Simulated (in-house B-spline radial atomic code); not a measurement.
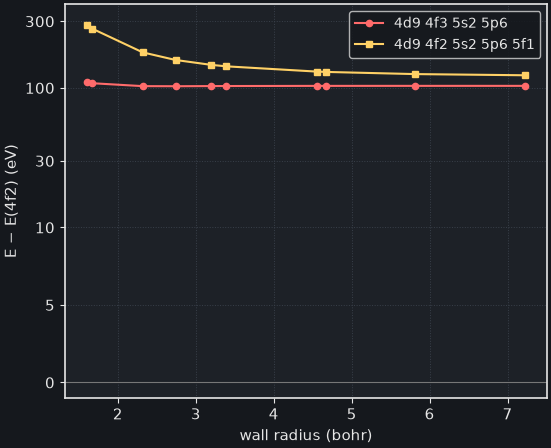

Ce²⁺ (Z = 58, 56 electrons) in the configuration [Xe] 4f2 (high spin). It is put inside a hard spherical wall of varying radius. All numbers are computed, not measured: non-relativistic r2SCAN, spin-polarised, spherical fractional occupations, point nucleus, hard spherical wall, basis-set limit (an in-house B-spline radial code). The plot shows the energy of other fillings against the starting one at the same radius, on a scale that is linear within ±10 eV and logarithmic beyond.

### Does confinement change the order of these fillings?

Against 4f2: 4d9 4f3 5s2 5p6 lies 103.5 eV above it at 7.23 bohr and never crosses it, ending at 109.4 eV at 1.6 bohr; 4d9 4f2 5s2 5p6 5f1 lies 123.2 eV above it at 7.23 bohr and never crosses it, ending at 283.9 eV at 1.6 bohr. At the tightest wall the lowest of the fillings run is 4f2; others weren't tried.

Time and hardware: 30 timed runs behind this took 0.21 to 0.3 s of wall time each (median 0.24 s), on one thread (processor not recorded).
